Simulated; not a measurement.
The input:

```
crystal:
  lattice:
    - [0.0, 2.368858, 2.368858]
    - [2.368858, 0.0, 2.368858]
    - [2.368858, 2.368858, 0.0]
  atoms:
    - { symbol: Li, position: [0.0, 0.0, 0.0] }
    - { symbol: Ti, position: [0.5, 0.5, 0.5] }
  symmetry: { tolerance: 0.0003 }
kpoints:
  mp_grid: { grid: [12, 12, 12], shift: [0, 0, 0] }
  band_path:
    path:
      - [0.0, 0.0, 0.0]
      - [0.5, 0.0, 0.5]
      - [0.625, 0.25, 0.625]
      - [0.375, 0.375, 0.75]
      - [0.0, 0.0, 0.0]
      - [0.5, 0.5, 0.5]
      - [0.5, 0.25, 0.75]
      - [0.5, 0.0, 0.5]
    npoints: 8
magnetization:
  spin_polarized: false
scf:
  occupations: { method: methfessel_paxton, width: 0.1972 }
  lower_state_search: "off"
  max_iter: 200
hamiltonian:
  pseudopotentials: { kind: paw }
  xc: pbe
basis:
  ecutwfc: 420
  fft_grid_basis: typed
output:
  forces: true
  stress: true
  eigenvalues: true
  bader: true
  populations: true
  elf: true
  write_potential: true
  volumetric_format: npy
  dos:
    e_range: [-12, 8]
    de: 0.05
    projected: { site_lists: { Li: [Li], Ti: [Ti] } }
checkpoint:
  read: saved_state
```

What will the band structure and density of states look like? The path is Γ–X–U–K–Γ–L–W–X.

A metal: 2 bands cross the Fermi level along this path. Bands cross the Fermi level on Γ–X, K–Γ, Γ–L and L–W, and not on X–U, U–K and W–X. At X the nearest levels lie 0.51 eV below and 2.22 eV above the Fermi level. The density of states at the Fermi level is about 3.3 per eV and cell (mean within 0.25 eV), or 1.6 per atom.

The structure was built from a prototype or by substitution, so it need not be a known phase. The cell is at 18 GPa in this functional. The run has no spin polarisation, and a density of states this high at the Fermi level may favour a magnetic state.

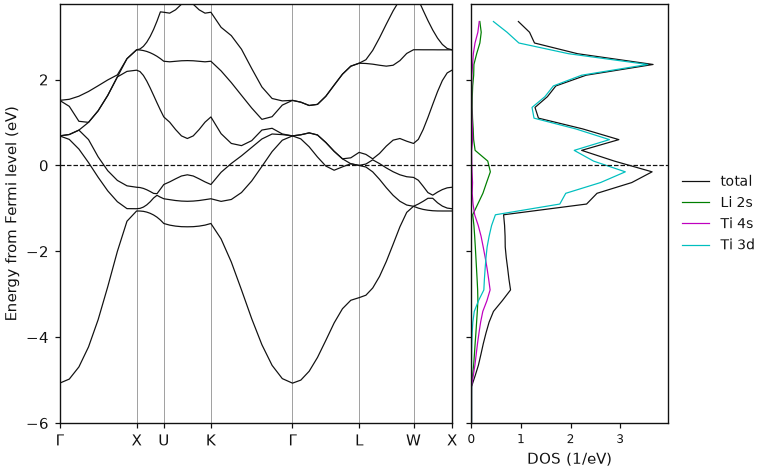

Band structure and density of states. Energies are counted from the Fermi level. The path runs straight from each named point to the next. The partial curves are projected on Löwdin-orthogonalised atomic shells.

Timing: the run behind this (2 atoms in its input) took 8 s on one thread (processor not recorded). The program was a development build.
